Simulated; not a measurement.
## Run report: C$_{3}$H$_{9}$ClOSi, molecular dynamics (part 1 of 2)

The run: molecular dynamics of C$_{3}$H$_{9}$ClOSi. Method and program: RKS B3LYP-D4/STO-3G.

One setting was made poor on purpose. It belongs to a series of runs on one base structure; here: dynamics from the last frame of an earlier run. Figures and captions count atoms from 1; the log counts them from 0 in places.

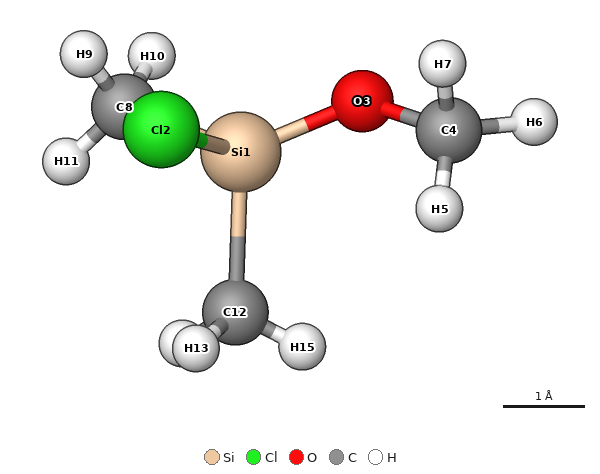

Fig. 1: The structure as given in the input (ball-and-stick view, seen at a tilt; atoms are numbered from 1 in the order of the input). Bond lengths as drawn: Cl–Si 2.24 Å, C–H 0.95 to 1.20 Å, C–O 1.41 Å, C–Si 2.01 to 2.05 Å and O–Si 1.65 Å.

**Key numbers**

```tsv
quantity	value
outcome	finished
mean temperature over the second half	23734 K
trajectory	40 steps, 100 fs
ensemble	nvt_nose_hoover
temperature in the input	2000.0 K
time step	2.5 fs
potential energy (last step)	−25382.8257 eV
mean-field energy (last step)	−25382.3411 eV
largest force (length of the vector) (last step)	8.912 eV/Å
hardware	1 thread of Intel Xeon (Sapphire Rapids), 32 GiB of memory available, shared host
wall time	2.8 min
peak memory	0.15 GiB
```

**Notes**

A deliberately poor setting: time step. So short a trajectory is not equilibrated. The temperature stays far from the 2000 K of the thermostat over the second half: the run isn't equilibrated. The integration failed: the conserved energy drifts or the temperature runs away, so the later frames and the averages aren't results; the time step is too long for this system.

**Input**
```yaml
crystal:
  periodic: [false, false, false]
  atoms:
    - { symbol: Si, position_ang: [0.159846, -0.037767, -0.205468] }
    - { symbol: Cl, position_ang: [0.234914, -0.221708, 2.022445] }
    - { symbol: O, position_ang: [1.609476, -0.098751, -1.001115] }
    - { symbol: C, position_ang: [2.491098, -1.19445, -0.915639] }
    - { symbol: H, position_ang: [1.995991, -2.12037, -0.640848] }
    - { symbol: H, position_ang: [3.167833, -1.331025, -1.891521] }
    - { symbol: H, position_ang: [3.146997, -0.79676, -0.110964] }
    - { symbol: C, position_ang: [-1.056585, 1.587603, -0.493287] }
    - { symbol: H, position_ang: [-0.873937, 2.094279, 0.359457] }
    - { symbol: H, position_ang: [-0.734402, 2.327522, -1.305616] }
    - { symbol: H, position_ang: [-2.104806, 1.486494, -0.525432] }
    - { symbol: C, position_ang: [-1.100762, -1.527802, -0.700674] }
    - { symbol: H, position_ang: [-1.418079, -2.071983, 0.256048] }
    - { symbol: H, position_ang: [-2.045537, -1.278775, -1.004718] }
    - { symbol: H, position_ang: [-0.753358, -2.180994, -1.289616] }
basis:
  gaussian: { orbitals: STO-3G }
hamiltonian:
  xc: b3lyp
  dispersion: d4
md:
  timestep: 2.5
  n_steps: 40
  ensemble: nvt_nose_hoover
  temperature: 2000.0
  initial_velocities: maxwell_boltzmann
  seed: 9897
```

Run as:
```bash
dft run input.yaml --threads 1 --pin off --max-ram 2048MiB --backend cpu --events-out ev --progress --plain --runs-dir out
```

**Output**
```
Engine: dft, x86_64-unknown-linux-gnu
Functional definition: B3LYP
  parameter a0 = 0.2
  parameter ax = 0.72
  parameter ac = 0.81
  exchange = (1 - a0 - ax)*slater_x + ax*b88_x + a0*exact_x
  correlation = (1 - ac)*vwn_rpa_c + ac*lyp_c
663 factors; integrals over basis functions are off by at most 1.2e-5 eV
mean field evaluation 1: about -25407.6914 eV, gradient 2.9e1 eV
mean field evaluation 2: about -25407.7996 eV, gradient 3.0e1 eV
mean field evaluation 4: about -25410.9236 eV, gradient 1.2e0 eV
mean field evaluation 8: about -25410.8594 eV, gradient 1.3e-2 eV
mean field -25410.85936088 eV, -933.8318574131 hartree, gradient 3.2e-5 eV, S^2 0.000000; 0 other end points of the search recorded, 0 dependent functions left out
the calculation of the forces begins
reference -25410.85960270 eV, -933.8318662999 hartree; 33, 33 occupied and 14, 14 virtual orbitals, 663 factors
md step     0: t =     0.00 fs  T =  2000.0 K  F+E_penalty+E_count = -25411.42177628 eV  E_kin = 3.360760 eV  conserved = -25408.06101630 eV  (22 SCF iters)
these checks for a lower state are left out or cut short: starts, cluster_reference, orbital_swaps, neighbouring_geometries, increment
663 factors; integrals over basis functions are off by at most 2.6e-5 eV
mean field evaluation 16: about -25410.0842 eV, gradient 3.3e-1 eV
mean field -25409.96222848 eV, -933.7988884055 hartree, gradient 1.5e-5 eV, S^2 0.000000; 0 other end points of the search recorded, 0 dependent functions left out
[... from here on the field's lines of each further geometry are left out, up to the last ...]
md step     1: t =     2.50 fs  T =  1783.9 K  F+E_penalty+E_count = -25410.53758330 eV  E_kin = 2.997563 eV  conserved = -25407.54007045 eV  (24 SCF iters, 11 dispersion substeps)
md step     2: t =     5.00 fs  T =  1769.8 K  F+E_penalty+E_count = -25410.17913015 eV  E_kin = 2.974007 eV  conserved = -25407.20558054 eV  (25 SCF iters, 11 dispersion substeps)
md step     3: t =     7.50 fs  T =  2091.5 K  F+E_penalty+E_count = -25411.51912221 eV  E_kin = 3.514448 eV  conserved = -25408.00595828 eV  (25 SCF iters, 11 dispersion substeps)
md step     4: t =    10.00 fs  T =  2422.2 K  F+E_penalty+E_count = -25410.66703824 eV  E_kin = 4.070198 eV  conserved = -25406.59885922 eV  (24 SCF iters, 11 dispersion substeps)
md step     5: t =    12.50 fs  T =  3145.2 K  F+E_penalty+E_count = -25407.93638688 eV  E_kin = 5.285087 eV  conserved = -25402.65278811 eV  (32 SCF iters, 11 dispersion substeps)
md step     6: t =    15.00 fs  T =  2135.0 K  F+E_penalty+E_count = -25404.58163089 eV  E_kin = 3.587658 eV  conserved = -25400.99253320 eV  (26 SCF iters, 13 dispersion substeps)
md step     7: t =    17.50 fs  T =  2854.2 K  F+E_penalty+E_count = -25405.50404594 eV  E_kin = 4.796214 eV  conserved = -25400.70256341 eV  (27 SCF iters, 13 dispersion substeps)
md step     8: t =    20.00 fs  T =  3636.1 K  F+E_penalty+E_count = -25406.40278176 eV  E_kin = 6.110008 eV  conserved = -25400.27949104 eV  (25 SCF iters, 13 dispersion substeps)
md step     9: t =    22.50 fs  T = 10580.1 K  F+E_penalty+E_count = -25404.01664391 eV  E_kin = 17.778513 eV  conserved = -25386.18477091 eV  (34 SCF iters, 13 dispersion substeps)
md step    10: t =    25.00 fs  T = 15984.4 K  F+E_penalty+E_count = -25398.60825405 eV  E_kin = 26.859936 eV  conserved = -25371.50282254 eV  (44 SCF iters, 23 dispersion substeps)
md step    11: t =    27.50 fs  T = 15584.2 K  F+E_penalty+E_count = -25393.78040125 eV  E_kin = 26.187301 eV  conserved = -25366.90781179 eV  (50 SCF iters, 31 dispersion substeps)
md step    12: t =    30.00 fs  T = 12111.8 K  F+E_penalty+E_count = -25389.05913168 eV  E_kin = 20.352466 eV  conserved = -25367.44720402 eV  (53 SCF iters, 31 dispersion substeps)
md step    13: t =    32.50 fs  T = 10389.1 K  F+E_penalty+E_count = -25386.74875995 eV  E_kin = 17.457571 eV  conserved = -25367.44220397 eV  (183 SCF iters, 31 dispersion substeps)
md step    14: t =    35.00 fs  T = 10078.5 K  F+E_penalty+E_count = -25386.56677630 eV  E_kin = 16.935640 eV  conserved = -25367.15878370 eV  (88 SCF iters, 31 dispersion substeps)
md step    15: t =    37.50 fs  T = 10762.3 K  F+E_penalty+E_count = -25388.04843828 eV  E_kin = 18.084694 eV  conserved = -25366.78168470 eV  (48 SCF iters, 31 dispersion substeps)
md step    16: t =    40.00 fs  T = 11253.2 K  F+E_penalty+E_count = -25389.48819511 eV  E_kin = 18.909693 eV  conserved = -25366.57690789 eV  (51 SCF iters, 31 dispersion substeps)
md step    17: t =    42.50 fs  T = 12176.6 K  F+E_penalty+E_count = -25392.21985634 eV  E_kin = 20.461383 eV  conserved = -25366.82235271 eV  (103 SCF iters, 31 dispersion substeps)
md step    18: t =    45.00 fs  T = 14687.7 K  F+E_penalty+E_count = -25386.33470334 eV  E_kin = 24.680969 eV  conserved = -25355.58568463 eV  (41 SCF iters, 31 dispersion substeps)
md step    19: t =    47.50 fs  T = 50421.2 K  F+E_penalty+E_count = -25386.03781540 eV  E_kin = 84.726857 eV  conserved = -25292.09488202 eV  (72 SCF iters, 31 dispersion substeps)
md step    20: t =    50.00 fs  T = 46664.0 K  F+E_penalty+E_count = -25386.77103303 eV  E_kin = 78.413334 eV  conserved = -25293.12204731 eV  (48 SCF iters, 71 dispersion substeps)
md step    21: t =    52.50 fs  T = 43069.2 K  F+E_penalty+E_count = -25387.30752172 eV  E_kin = 72.372602 eV  conserved = -25293.14167779 eV  (50 SCF iters, 71 dispersion substeps)
md step    22: t =    55.00 fs  T = 39679.9 K  F+E_penalty+E_count = -25387.83535294 eV  E_kin = 66.677322 eV  conserved = -25293.02495316 eV  (52 SCF iters, 71 dispersion substeps)
md step    23: t =    57.50 fs  T = 36893.6 K  F+E_penalty+E_count = -25389.00668012 eV  E_kin = 61.995310 eV  conserved = -25293.15546266 eV  (61 SCF iters, 71 dispersion substeps)
md step    24: t =    60.00 fs  T = 33537.3 K  F+E_penalty+E_count = -25388.50589201 eV  E_kin = 56.355456 eV  conserved = -25293.29608449 eV  (63 SCF iters, 71 dispersion substeps)
md step    25: t =    62.50 fs  T = 30239.3 K  F+E_penalty+E_count = -25387.28217039 eV  E_kin = 50.813588 eV  conserved = -25293.29705860 eV  (68 SCF iters, 71 dispersion substeps)
md step    26: t =    65.00 fs  T = 28086.1 K  F+E_penalty+E_count = -25387.61073950 eV  E_kin = 47.195402 eV  conserved = -25293.40020301 eV  (64 SCF iters, 71 dispersion substeps)
md step    27: t =    67.50 fs  T = 26861.8 K  F+E_penalty+E_count = -25389.45193512 eV  E_kin = 45.138015 eV  conserved = -25293.68276889 eV  (67 SCF iters, 71 dispersion substeps)
md step    28: t =    70.00 fs  T = 24544.1 K  F+E_penalty+E_count = -25388.65685539 eV  E_kin = 41.243437 eV  conserved = -25293.34165322 eV  (69 SCF iters, 71 dispersion substeps)
md step    29: t =    72.50 fs  T = 21643.2 K  F+E_penalty+E_count = -25386.51398718 eV  E_kin = 36.368839 eV  conserved = -25292.92406236 eV  (65 SCF iters, 71 dispersion substeps)
md step    30: t =    75.00 fs  T = 20362.0 K  F+E_penalty+E_count = -25387.73617565 eV  E_kin = 34.215822 eV  conserved = -25293.40101430 eV  (72 SCF iters, 71 dispersion substeps)
md step    31: t =    77.50 fs  T = 19011.9 K  F+E_penalty+E_count = -25384.38535532 eV  E_kin = 31.947185 eV  conserved = -25289.58076857 eV  (71 SCF iters, 71 dispersion substeps)
md step    32: t =    80.00 fs  T = 21698.7 K  F+E_penalty+E_count = -25383.36831311 eV  E_kin = 36.462108 eV  conserved = -25281.19023414 eV  (64 SCF iters, 71 dispersion substeps)
md step    33: t =    82.50 fs  T = 17468.9 K  F+E_penalty+E_count = -25379.29940271 eV  E_kin = 29.354341 eV  conserved = -25281.43792164 eV  (99 SCF iters, 69 dispersion substeps)
md step    34: t =    85.00 fs  T = 15232.1 K  F+E_penalty+E_count = -25377.89888493 eV  E_kin = 25.595715 eV  conserved = -25281.47096966 eV  (84 SCF iters, 69 dispersion substeps)
md step    35: t =    87.50 fs  T = 13987.9 K  F+E_penalty+E_count = -25378.01017010 eV  E_kin = 23.504971 eV  conserved = -25281.62938625 eV  (108 SCF iters, 69 dispersion substeps)
md step    36: t =    90.00 fs  T = 13225.1 K  F+E_penalty+E_count = -25378.42580979 eV  E_kin = 22.223197 eV  conserved = -25281.46210736 eV  (164 SCF iters, 69 dispersion substeps)
md step    37: t =    92.50 fs  T = 13223.9 K  F+E_penalty+E_count = -25380.15134526 eV  E_kin = 22.221107 eV  conserved = -25281.41103883 eV  (80 SCF iters, 69 dispersion substeps)
md step    38: t =    95.00 fs  T = 11718.6 K  F+E_penalty+E_count = -25381.27301307 eV  E_kin = 19.691733 eV  conserved = -25283.41067701 eV  (80 SCF iters, 69 dispersion substeps)
md step    39: t =    97.50 fs  T = 11067.1 K  F+E_penalty+E_count = -25383.12512678 eV  E_kin = 18.597009 eV  conserved = -25284.87514461 eV  (62 SCF iters, 69 dispersion substeps)
the calculation of the forces begins
reference -25382.34111512 eV, -932.7838312120 hartree; 33, 33 occupied and 14, 14 virtual orbitals, 650 factors
650 factors; integrals over basis functions are off by at most 3.4e-5 eV
mean field evaluation 576: about -25352.3098 eV, gradient 4.2e1 eV
mean field evaluation 608: about -25382.3384 eV, gradient 2.6e-1 eV
mean field evaluation 640: about -25382.3303 eV, gradient 1.8e-1 eV
mean field evaluation 672: about -25382.3221 eV, gradient 3.4e-1 eV
mean field evaluation 704: about -25381.1430 eV, gradient 1.3e1 eV
mean field -25382.34066872 eV, -932.7838148070 hartree, gradient 1.3e-6 eV, S^2 0.000000; 7 other end points of the search recorded, 0 dependent functions left out
the calculation of the forces begins
reference -25382.34111512 eV, -932.7838312120 hartree; 33, 33 occupied and 14, 14 virtual orbitals, 650 factors
md step    40: t =   100.00 fs  T = 10194.9 K  F+E_penalty+E_count = -25382.82523961 eV  E_kin = 17.131296 eV  conserved = -25284.68303438 eV  (724 SCF iters, 69 dispersion substeps)
```
